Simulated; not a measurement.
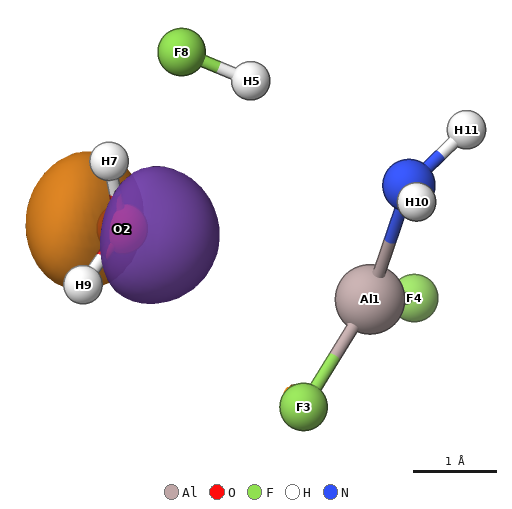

AlF2H2N···H2O···HF. The HOMO−1 at ±0.2 Å⁻³ᐟ² (orange and purple are the two phases), seen at a tilt.

Not at a stationary point (largest force 1.8 eV/Å).

Method: RKS BHLYP-D4/def2-SVP.

```
atom    x (Å)    y (Å)    z (Å)
  Al  -1.3057  -0.3407  -0.8029
   O   1.3228  -1.7492   0.2077
   F  -0.5301  -0.6266  -2.2246
   F  -2.4194  -1.3918  -0.2184
   H   0.9710   1.1087   1.1391
   N  -1.0445   1.2975   0.0352
   H   1.7884  -1.1342   0.7805
   F   1.8113   0.9384   1.4383
   H   1.8438  -1.7865  -0.5939
   H  -0.7533   2.0897  -0.5173
   H  -1.6844   1.5946   0.7562
```

Question: Where does this orbital lie, and at what energy?

Answer: It lies mainly on O2 (about 85 %); largely a lone pair of O2. Its energy is −10.98 eV.

Run time: the BHLYP-D4/def2-SVP relaxation behind this (11 atoms in its input) took 32 s of wall time on 2 threads of Arm Neoverse V1, with a peak memory of 0.26 GiB. The host was shared, and the program was a development build.
